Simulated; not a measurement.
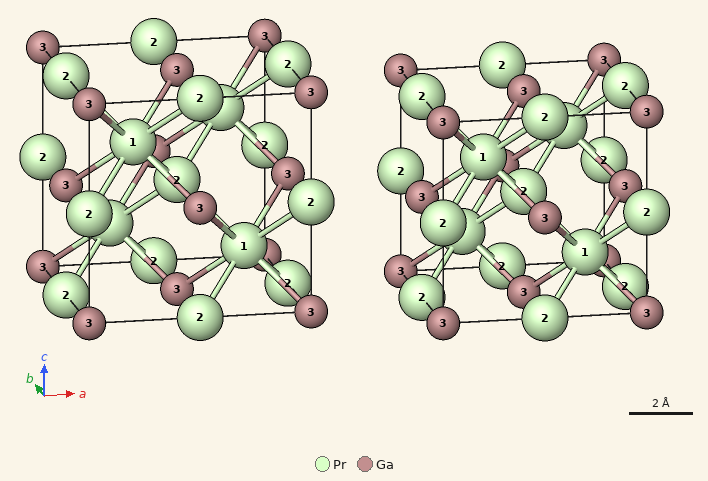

Two geometries of solid Pr2Ga (a generated structure, set up in F-43m) (coarse preliminary run), drawn at one scale. One is the start of a relaxation, the other its converged end. Style: ball-and-stick. Shown: the conventional cell (4 times the calculation's cell), slightly off an axis. Lengths and directions refer to the drawn axes.

Theory: DFT PBE, scalar-relativistic, plane waves, PAW; 4f electrons in the core of a trivalent norm-conserving potential. Set-up: plane-wave cutoff 660 eV; k-point mesh 4 × 4 × 4; occupations gaussian; smearing width 0.1 eV; no spin polarisation; cell and atoms relaxed; force threshold 0.04 eV/Å; at most 70 steps.

Which of the two is the end point?

Answer. The left one is the relaxed one. After 4 accepted moves (6 points after the start) the energy has fallen by 1.004 eV per cell of the calculation. All forces vanish by symmetry, so only the cell relaxes. Pressure: 18.81 GPa at the start and 0.04 GPa at the end. The SCF was repeated twice at an unchanged geometry on a basis and grid sized afresh for the cell, which shifted the energy by 4.4 meV per cell of the calculation at most. The atoms keep their places relative to the cell (all moves are under 0.005 Å). The volume changes by +29.8 %, with a = b = c 6.613 → 7.213 Å (+9.1 %). Among the contacts that change: Pr1–Pr2 2.863 → 3.123 Å, Pr1–Ga3 2.863 → 3.123 Å. The space group stays F-43m (No. 216).

Run time: the PBE cell relaxation behind this (3 atoms in its input) needed 23 s (wall time) on one thread of Arm Neoverse V1, with a peak memory of 0.34 GiB. Command: `dft run input.yaml --threads 1 --pin off --max-ram 2560MiB --backend cpu --events-out ev --progress --plain --runs-dir out`. The host was shared, and the program was a development build.
